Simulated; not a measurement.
# EuSbAu: geometry relaxation (part 1 of 3)

EuSbAu (P6₃/mmc, 6 atoms in the cell), computed with DFT PBE, scalar-relativistic, plane waves, PAW, spin-polarised.

The structure was built on a prototype by a generator; it need not be a known phase. Figures and captions count atoms from 1; the log counts them from 0 in places.

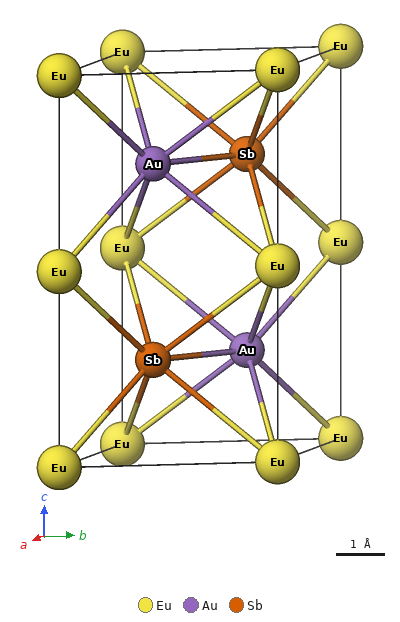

Figure 1. The input geometry (ball-and-stick view of the cell of the calculation, seen slightly off an axis). An atom can appear more than once, as a periodic image. Near neighbours in the periodic cell (some may lie outside the picture): Eu has 6 Au at 3.44 Å and 6 Sb at 3.44 Å; Au has 6 Eu at 3.44 Å and 3 Sb at 2.74 Å; Sb has 3 Au at 2.74 Å and 6 Eu at 3.44 Å.

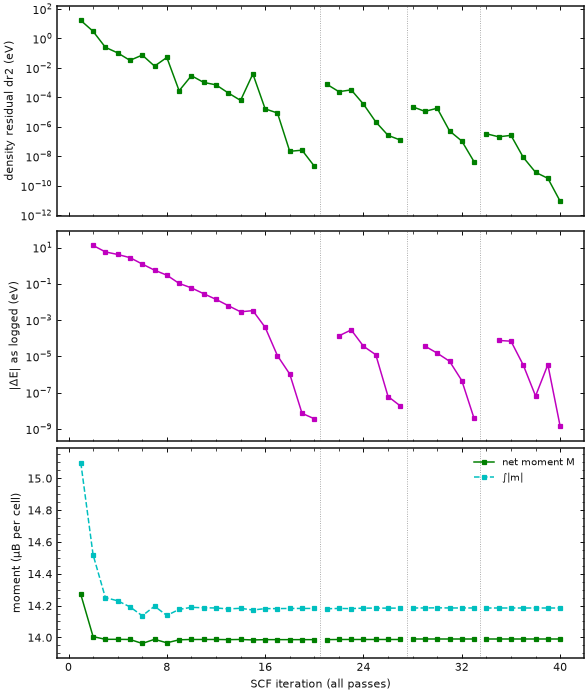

Figure 2. Convergence of the self-consistent field: density residual dr2, size of the energy change and magnetic moment against the SCF iteration. The dotted lines part the SCF passes of the relaxation: geometry steps, rejected trials and re-solves on a re-selected basis. The passes take 20, 7, 6 and 7 iterations. The net moment goes from 14.3 to 14.0 μB per cell.

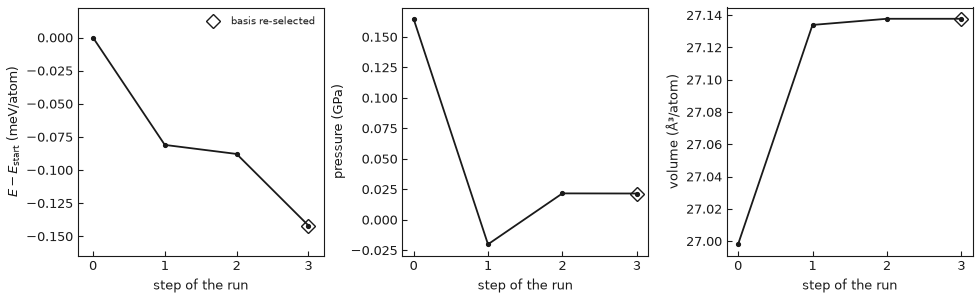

Figure 3. Progress of the relaxation, step by step (the first geometry is step 0 here and step 1 in the log).

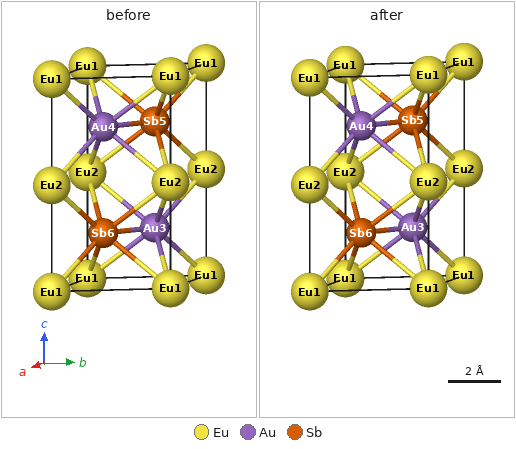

Figure 4. Before (left) and after (right) the relaxation, at one scale (ball-and-stick view of the cell of the calculation, seen slightly off an axis). After 2 geometry steps the energy has fallen by 0.1 meV per atom. All forces vanish by symmetry, so only the cell relaxes. Pressure: 0.16 GPa at the start and 0.02 GPa at the end. The atoms keep their places relative to the cell (all moves are under 0.005 Å). Cell: a = b 4.741 → 4.739 Å (−0.1 %), c 8.322 → 8.373 Å (+0.6 %). Volume +0.5 %. Among the contacts that change: Eu1–Sb5 3.438 → 3.445 Å, Eu1–Au3 3.438 → 3.445 Å. The space group stays P6_3/mmc (No. 194). A last SCF at the same geometry on a re-selected plane-wave basis shifts the energy by −0.1 meV per atom. (Atoms are counted from 1 in the order of the input.)

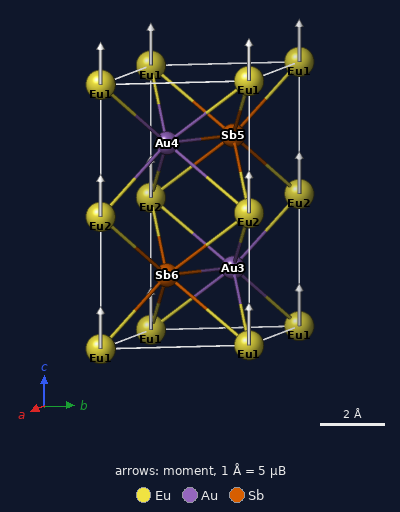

Figure 5. Magnetic moments of the sites as white arrows (ball-and-stick view of the cell of the calculation, seen slightly off an axis; atoms are numbered from 1 in the order of the input); small moments hardly show. The run is collinear, so the axis drawn is arbitrary. Site moments: Eu1, Eu2 (6.86 μB). They are counted near the atoms and needn't add up to the moment of the cell.

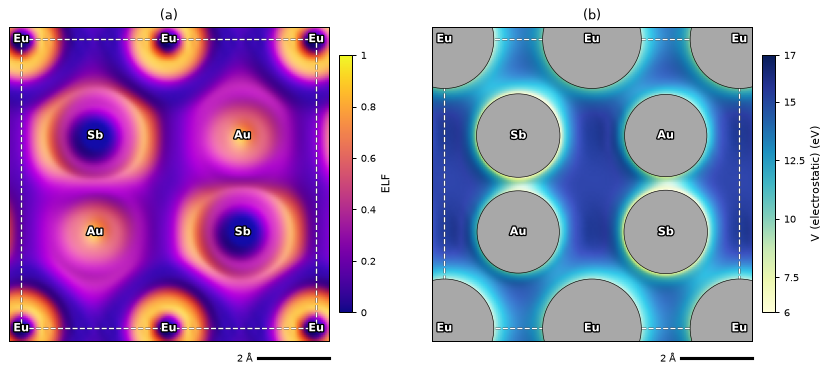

Figure 6. (a) electron localisation function; (b) electrostatic potential energy of an electron on the (110) plane of the conventional cell. Grey discs, where drawn, cover atomic cores. Sb–Au (2.74 Å): the ELF is about 0.40 at the midpoint; no localised pair between them. Eu–Sb (3.44 Å): the ELF peaks at about 0.55 in the valence shell of Sb, 1.4 Å from its nucleus, and drops to about 0.10 between the two atoms; no localised pair between them. The strong features right at Eu and Au lie inside the PAW spheres (semicore, d or f shells) and say nothing about bonding. Outside the cores the potential energy rises away from the atoms and is highest about 2.0 Å from the nearest atoms; outside the discs it spans about 10 eV, and its zero is arbitrary. The fields are those of the smooth PAW valence density.

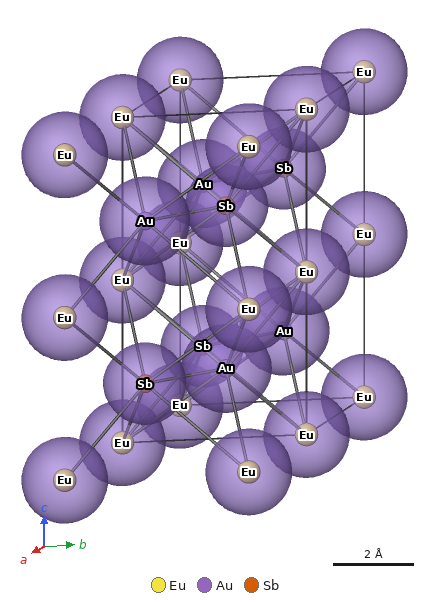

Figure 7. Isosurface of the valence charge density (pseudo) at 0.5 e/Å³ (purple), seen slightly off an axis. Sticks mark near contacts. The outline is the cell set on symmetry axes. At this value the density breaks into separate islands; it holds about 80 % of the electrons treated as valence (semicore included). It is pinched off along the Sb–Au (2.74 Å), Eu–Au (3.44 Å) and Eu–Sb (3.44 Å) contacts. On the grid the lowest density along these lines, outside the cores, is 0.39 e/Å³ (Sb–Au, 2.74 Å), 0.1 e/Å³ (Eu–Au, 3.44 Å) and 0.12 e/Å³ (Eu–Sb, 3.44 Å).

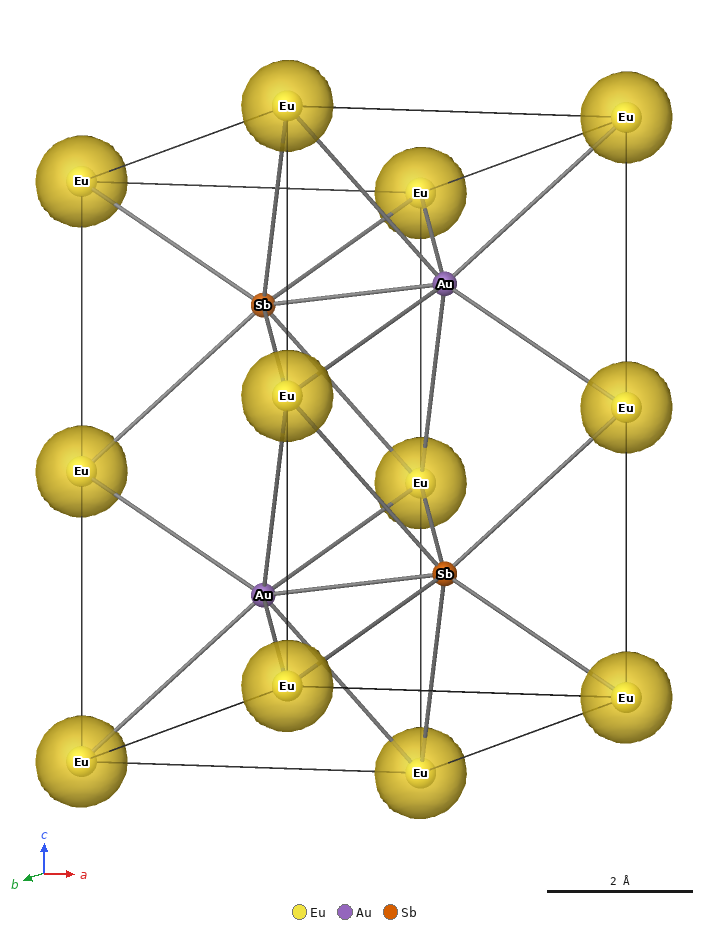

Figure 8. Isosurface of the spin density (up minus down) at +1.5 e/Å³ (yellow), seen at an oblique angle. Sticks mark near contacts. The outline is the cell set on symmetry axes. The cell of the calculation (6 atoms) carries 14.0 μB net.

The input that produced these results follows, with the program's output.

### The input
```yaml
crystal:
  lattice:
    - [4.7410642196, -3.3e-09, 0.0]
    - [-2.370532107, 4.1058820568, 0.0]
    - [0.0, 0.0, 8.321501314]
  atoms:
    - { symbol: Eu, position: [0.0, 0.0, 0.0], spin: 7.53 }
    - { symbol: Eu, position: [0.0, 0.0, 0.5], spin: 7.53 }
    - { symbol: Au, position: [0.3333333333, 0.6666666667, 0.25] }
    - { symbol: Au, position: [0.6666666667, 0.3333333333, 0.75] }
    - { symbol: Sb, position: [0.3333333333, 0.6666666667, 0.75] }
    - { symbol: Sb, position: [0.6666666667, 0.3333333333, 0.25] }
basis:
  ecutwfc: 420
kpoints:
  mp_grid: { grid: [9, 9, 4] }
hamiltonian:
  xc: pbe
scf:
  occupations: { method: gaussian, width: 0.05 }
  lower_state_search: "off"
output:
  forces: true
  stress: true
  eigenvalues: true
  populations: true
  hubbard: { sites: [{ species: Eu, l: f }] }
  write_density: true
  write_potential: true
  elf: true
  volumetric_format: npy
magnetization:
  spin_polarized: true
relax:
  adjacent_minimum: "off"
  f_tol: 0.005
  max_steps: 80
  cell: { stress_tol: 0.05 }
```

Command:
```bash
dft run input.yaml --threads 8 --pin off --max-ram 14336MiB --backend cpu --events-out ev --progress --plain --runs-dir out
```

### Log
```
Eu: projections on atomic orbitals take those of the free atom [Kr 4d10] 4f7 5s2 5p6 5d0 6s2, of charge +0.00 (hamiltonian.pseudopotentials.projection_atoms); the dataset's partial waves leave at most 1.0e-3 of an orbital's norm unspanned inside its sphere
Engine: dft, aarch64-unknown-linux-gnu
Pseudopotentials: kind: paw
Pseudopotential: Eu, paw, valence charge 17, recommended cutoff 420 eV (normal), Eu.paw
Pseudopotential: Au, paw, valence charge 19, recommended cutoff 420 eV (normal), Au.paw
Pseudopotential: Sb, paw, valence charge 15, recommended cutoff 420 eV (normal), Sb.paw
Functional definition: PBE
  parameter kappa = 0.804
  parameter beta = 0.06672455060314922
  exchange = pbe_x(kappa = kappa, mu = beta*pi^2/3)
  correlation = pbe_c(beta = beta)
Crystal: 6 atoms, lattice volume = 161.988 Å³
Basis set: ecut = 420 eV, 3141 PW (Γ), exchange–correlation on 64×64×120 points (8 copies of the dense FFT grid, shifted against one another)
Bands: 71, of which v1, the nominal top of the filled ones, is band 51 counted from 1 (50 counted from 0)
Symmetry: 24 space group operations
Space group: P63/mmc (ITA 194), of the structure as read, at distance tolerance 5.5e-5 Å
Magnetic group: BNS 194.263 (UNI 1493), of the structure as read, at distance tolerance 5.5e-5 Å
k-points: 36 of 324
Non-local potential: Eu, projectors of the file, l = 0: 3, l = 1: 2, l = 2: 2, l = 3: 3
Non-local potential: Au, projectors of the file, l = 0: 3, l = 1: 2, l = 2: 2, l = 3: 1
Non-local potential: Sb, projectors of the file, l = 0: 2, l = 1: 2, l = 2: 2, l = 3: 2
PAW form: soft (Blöchl's): semilocal exchange-correlation on the pseudo side does not see the compensation charge
PAW one-centre angular grid: Eu, 590 points (default); XC on 64 Gauss nodes
PAW one-centre angular grid: Au, 590 points (default); XC on 64 Gauss nodes
PAW one-centre angular grid: Sb, 590 points (default); XC on 64 Gauss nodes
Initial density: superposition of atomic densities (chi_scale 0.1, normalization cell)
Starting moments: Σ|m| = 15.06 μB on 2 of 6 sites
Initial wavefunctions: pseudopotential atomic-orbital guess
Functional: x = pbe(κ = 0.804, μ = 0.2195149727645171), c = pbe(β = 0.06672455060314922)
SCF iter   1: F=—  HF=-56803.882684 eV  |F-HF|=—  |Δ(HF+E_count)|=         —  Δρ=2.21e-1 (↑2.21e-1 ↓1.60e-1)  dr2=1.68e1  dr2_m=5.25e1  M=14.270 μB ∫|m|=15.098 μB  β_m=1.00  ethr=3.10e-3  ⟨swp⟩=6.0  Hψ=18315  notcnv=0  defer=2
preconditioner: auto → Kerker (q_TF=auto, 2.526 Å⁻¹)  [metal: Δε(μ)=0.008 eV  Ē_g=9.040 eV  σ=0.050 eV  W_gap=0.09  n_scr=36 (ndim 8)  ℏωp=23.0 eV  f_vac=0.000  D(μ)=3.34/eV (n_scr^D=22)]
spin=Collinear: Kerker preconditioning applied to the charge; magnetization (m = ρ↑ − ρ↓) channel mixes plain (no charge-response kernel on spin).
SCF iter   2: F=—  HF=-56790.907153 eV  |F-HF|=—  |Δ(HF+E_count)|=    1.30e1  Δρ=4.27e-2 (↑4.27e-2 ↓2.41e-2)  dr2=3.06e0  dr2_m=1.27e0  M=14.005 μB ∫|m|=14.519 μB  β_m=1.00  ethr=3.10e-3  ⟨swp⟩=3.5  Hψ=12608  notcnv=0  defer=477
SCF iter   3: F=—  HF=-56796.634562 eV  |F-HF|=—  |Δ(HF+E_count)|=    5.73e0  Δρ=7.21e-3 (↑7.21e-3 ↓6.47e-3)  dr2=2.52e-1  dr2_m=1.25e-2  M=13.988 μB ∫|m|=14.250 μB  β_m=1.00  ethr=3.00e-3  ⟨swp⟩=3.6  Hψ=11727  notcnv=0  defer=491
SCF iter   4: F=—  HF=-56800.776485 eV  |F-HF|=—  |Δ(HF+E_count)|=    4.14e0  Δρ=4.30e-3 (↑4.03e-3 ↓4.30e-3)  dr2=1.05e-1  dr2_m=1.86e-3  M=13.988 μB ∫|m|=14.230 μB  β_m=1.00  ethr=2.47e-4  ⟨swp⟩=3.3  Hψ=10380  notcnv=0  defer=492
SCF iter   5: F=—  HF=-56803.550196 eV  |F-HF|=—  |Δ(HF+E_count)|=    2.77e0  Δρ=3.36e-3 (↑2.68e-3 ↓3.36e-3)  dr2=3.27e-2  dr2_m=6.08e-3  M=13.987 μB ∫|m|=14.192 μB  β_m=1.00  ethr=1.03e-4  ⟨swp⟩=2.8  Hψ=9762  notcnv=0  defer=491
SCF iter   6: F=—  HF=-56804.777813 eV  |F-HF|=—  |Δ(HF+E_count)|=    1.23e0  Δρ=8.03e-3 (↑8.03e-3 ↓1.32e-3)  dr2=7.48e-2  dr2_m=3.01e-2  M=13.962 μB ∫|m|=14.136 μB  β_m=0.30  ethr=3.20e-5  ⟨swp⟩=3.2  Hψ=10371  notcnv=0  defer=497
SCF iter   7: F=—  HF=-56805.340901 eV  |F-HF|=—  |Δ(HF+E_count)|=   5.63e-1  Δρ=1.68e-3 (↑1.68e-3 ↓1.65e-3)  dr2=1.33e-2  dr2_m=5.58e-4  M=13.988 μB ∫|m|=14.196 μB  β_m=1.00  ethr=3.20e-5  ⟨swp⟩=2.7  Hψ=9818  notcnv=0  defer=493
SCF iter   8: F=—  HF=-56805.639656 eV  |F-HF|=—  |Δ(HF+E_count)|=   2.99e-1  Δρ=6.16e-3 (↑6.16e-3 ↓6.79e-4)  dr2=5.15e-2  dr2_m=1.67e-2  M=13.966 μB ∫|m|=14.138 μB  β_m=0.30  ethr=1.30e-5  ⟨swp⟩=3.3  Hψ=9799  notcnv=0  defer=489
SCF iter   9: F=—  HF=-56805.744568 eV  |F-HF|=—  |Δ(HF+E_count)|=   1.05e-1  Δρ=5.67e-4 (↑5.55e-4 ↓5.67e-4)  dr2=2.84e-4  dr2_m=4.22e-4  M=13.985 μB ∫|m|=14.176 μB  β_m=1.00  ethr=1.30e-5  ⟨swp⟩=2.3  Hψ=9131  notcnv=0  defer=490
SCF iter  10: F=—  HF=-56805.804210 eV  |F-HF|=—  |Δ(HF+E_count)|=   5.96e-2  Δρ=1.30e-3 (↑1.30e-3 ↓3.38e-4)  dr2=2.98e-3  dr2_m=4.22e-4  M=13.987 μB ∫|m|=14.189 μB  β_m=1.00  ethr=2.78e-7  ⟨swp⟩=2.5  Hψ=9435  notcnv=0  defer=490
SCF iter  11: F=—  HF=-56805.832639 eV  |F-HF|=—  |Δ(HF+E_count)|=   2.84e-2  Δρ=6.40e-4 (↑6.40e-4 ↓2.52e-4)  dr2=1.04e-3  dr2_m=9.27e-5  M=13.987 μB ∫|m|=14.186 μB  β_m=1.00  ethr=2.78e-7  ⟨swp⟩=2.2  Hψ=8500  notcnv=0  defer=491
SCF iter  12: F=—  HF=-56805.846527 eV  |F-HF|=—  |Δ(HF+E_count)|=   1.39e-2  Δρ=5.50e-4 (↑5.50e-4 ↓1.73e-4)  dr2=7.13e-4  dr2_m=7.16e-5  M=13.987 μB ∫|m|=14.185 μB  β_m=1.00  ethr=2.78e-7  ⟨swp⟩=2.1  Hψ=8444  notcnv=0  defer=489
SCF iter  13: F=—  HF=-56805.852754 eV  |F-HF|=—  |Δ(HF+E_count)|=   6.23e-3  Δρ=4.39e-4 (↑4.39e-4 ↓7.73e-5)  dr2=2.00e-4  dr2_m=9.64e-5  M=13.986 μB ∫|m|=14.179 μB  β_m=0.30  ethr=2.78e-7  ⟨swp⟩=2.4  Hψ=8543  notcnv=0  defer=489
Mixer restart at iter 13: flushing history
spin-set hold released at iteration 13 (site moments contracting): the magnetisation degrees of freedom join the quasi-Newton model from the next iteration; the mixer history was flushed
SCF iter  14: F=—  HF=-56805.855614 eV  |F-HF|=—  |Δ(HF+E_count)|=   2.86e-3  Δρ=1.37e-4 (↑1.37e-4 ↓9.87e-5)  dr2=6.26e-5  dr2_m=5.05e-6  M=13.987 μB ∫|m|=14.183 μB  β_m=0.65  ethr=1.96e-7  ⟨swp⟩=2.0  Hψ=7227  notcnv=0  defer=489
SCF iter  15: F=—  HF=-56805.858934 eV  |F-HF|=—  |Δ(HF+E_count)|=   3.32e-3  Δρ=1.71e-3 (↑1.71e-3 ↓8.35e-5)  dr2=3.93e-3  dr2_m=1.19e-3  M=13.984 μB ∫|m|=14.172 μB  β_m=0.50  ethr=6.13e-8  ⟨swp⟩=2.7  Hψ=9933  notcnv=0  defer=490
SCF iter  16: F=—  HF=-56805.858535 eV  |F-HF|=—  |Δ(HF+E_count)|=   3.98e-4  Δρ=1.59e-4 (↑1.59e-4 ↓6.03e-5)  dr2=1.66e-5  dr2_m=1.76e-5  M=13.986 μB ∫|m|=14.181 μB  β_m=0.75  ethr=6.13e-8  ⟨swp⟩=2.6  Hψ=8665  notcnv=0  defer=490
SCF iter  17: F=—  HF=-56805.858546 eV  |F-HF|=—  |Δ(HF+E_count)|=   1.09e-5  Δρ=8.31e-5 (↑8.31e-5 ↓1.07e-5)  dr2=8.77e-6  dr2_m=3.15e-6  M=13.986 μB ∫|m|=14.181 μB  β_m=0.87  ethr=1.63e-8  ⟨swp⟩=1.5  Hψ=4970  notcnv=0  defer=490
iter 18 did not close the SCF: its close was put off until two iterations running show no level that it waits for move by more than its bar (scf_convergence_deferred on its scf_iter line)
SCF iter  18: F=-56805.858545 eV  HF=-56805.858545 eV  |F-HF|=1.62e-9  |Δ(HF+E_count)|=   1.06e-6  Δρ=2.19e-6 (↑2.19e-6 ↓1.48e-6)  dr2=2.20e-8  dr2_m=1.77e-9  M=13.986 μB ∫|m|=14.182 μB  β_m=0.94  ethr=9.80e-11  ⟨swp⟩=17.6  Hψ=43845  notcnv=0
iter 19 did not close the SCF: its close was put off until two iterations running show no level that it waits for move by more than its bar (scf_convergence_deferred on its scf_iter line)
SCF iter  19: F=-56805.858545 eV  HF=-56805.858545 eV  |F-HF|=2.63e-8  |Δ(HF+E_count)|=   7.25e-9  Δρ=3.29e-6 (↑3.29e-6 ↓7.87e-7)  dr2=2.62e-8  dr2_m=2.74e-9  M=13.986 μB ∫|m|=14.182 μB  β_m=0.96  ethr=2.16e-11  ⟨swp⟩=6.3  Hψ=29257  notcnv=0
SCF iter  20: F=-56805.858545 eV  HF=-56805.858545 eV  |F-HF|=1.03e-9  |Δ(HF+E_count)|=   3.65e-9  Δρ=8.87e-7 (↑8.87e-7 ↓3.49e-7)  dr2=2.15e-9  dr2_m=2.60e-10  M=13.986 μB ∫|m|=14.182 μB  ethr=2.16e-11  ⟨swp⟩=6.5  Hψ=28498  notcnv=0
SCF 1 converged in 20 iterations: F = -56805.858545 eV  dr2 = 2.15e-9
  greatest PAW one-centre occupation: 1.000 electrons in one spin orbital (limit 2), on the Au atom at site 3 (counted from 0), in its partial waves of l = 0
relax step   1: F+E_penalty+E_count = -56805.85854519 eV  Δ(F+E_penalty+E_count) = +0.000e0 eV  max|allowed force component| = 7.710e-17 eV/Å  Δτ_max = 0.0000 Å  P = +0.165 GPa  Ω = 161.988 Å³  (20 SCF iters, dr2 threshold 1.00e-7 eV, accepted)
Crystal: 6 atoms, lattice volume = 162.804 Å³
Initial density: handed on by an earlier stage of this run
Starting moments: Σ|m| = 15.06 μB on 2 of 6 sites; this step starts from the density that it was given
Initial wavefunctions: those handed on with the density
iter 1 solved again at ethr=5.63e-7 eV; its pass at ethr=3.10e-3 eV (dr2=5.74e-4 eV) is discarded
```

Run time: the PBE cell relaxation behind this (6 atoms in its input) took 45 s of wall time on 8 threads of Arm Neoverse V1, with a peak memory of 1.2 GiB. The host was shared, so the time is rough. The program was a development build.
